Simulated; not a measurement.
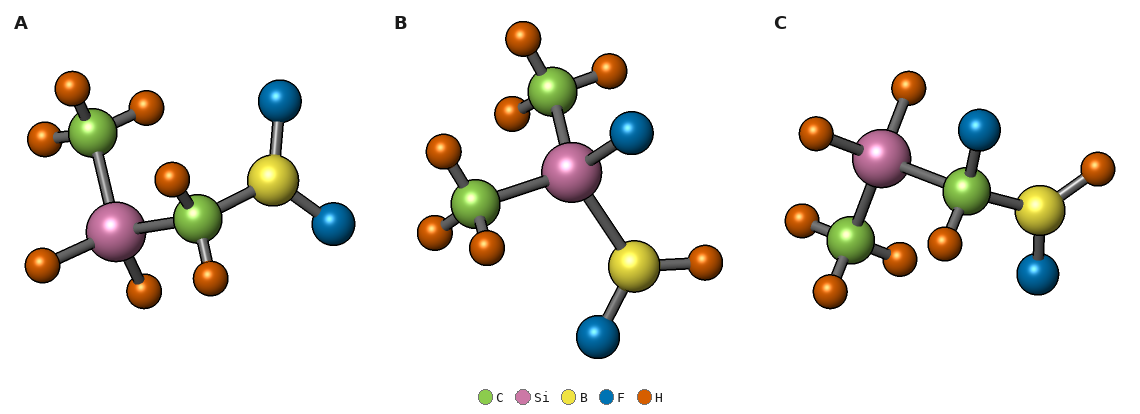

The picture comes from a calculation with the program.

Question: Which panel belongs to which SMILES?
(1) C[SiH2]CB(F)F
(2) C[SiH2][C@H](F)BF
(3) C[Si](C)(F)BF

Answer: A is (1), B is (3), C is (2).

Time and hardware: 3 timed runs behind this (inputs of 13 atoms) took 18 to 29 s of wall time each, on 2 threads of AMD EPYC 7R13. The hosts were shared, and the program was a development build.
